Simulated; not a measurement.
# Vibrational modes of Zn₄Se₃S

Zn₄Se₃S in the trigonal space group P3m1, with a = 3.881 Å and c = 12.767 Å. Drawn is one of the zone-centre modes. The arrows give direction and relative size of each atom's displacement. Modes computed with LDA by linear response, at the computed lattice constants.

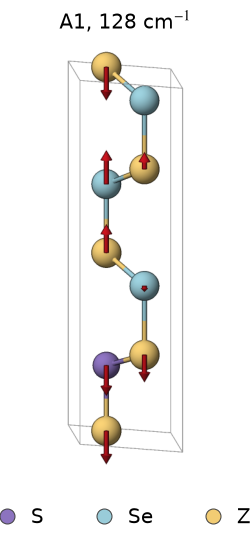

The A1 mode at 128 cm⁻¹: Zn has 61 % of the kinetic energy. It is seen in Raman scattering.

This is a hypothetical crystal: its structure was drawn up for calculations, not measured.

Cost of the run (DFPT phonons and Raman tensors, LDA, Zn4Se3S, 8 atoms, k-mesh 9×9×2, cutoff 420 eV): 16 min of wall time on 8 threads of Intel Xeon 6975P-C (Granite Rapids), shared host.
